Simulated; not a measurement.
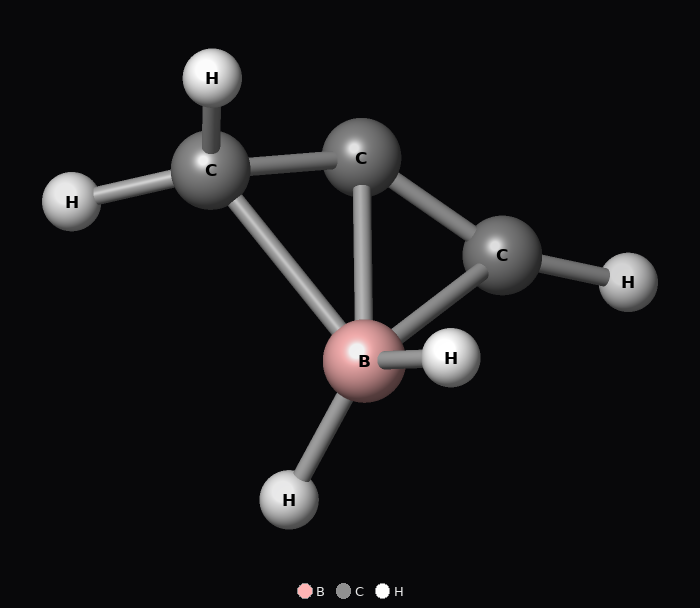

Source: calculation with the program.

Every bond is drawn as one stick, whatever its order.

Describe the molecule.

It has 9 atoms: 3 carbon, 5 hydrogen and 1 boron (C3H5B). The point group is Cs.

Timing: the PBE0-D4/def2-TZVP run behind this (9 atoms in its input) took 28 s on 2 threads of Arm Neoverse V2. The host was shared, so the time is rough. The program was a development build.
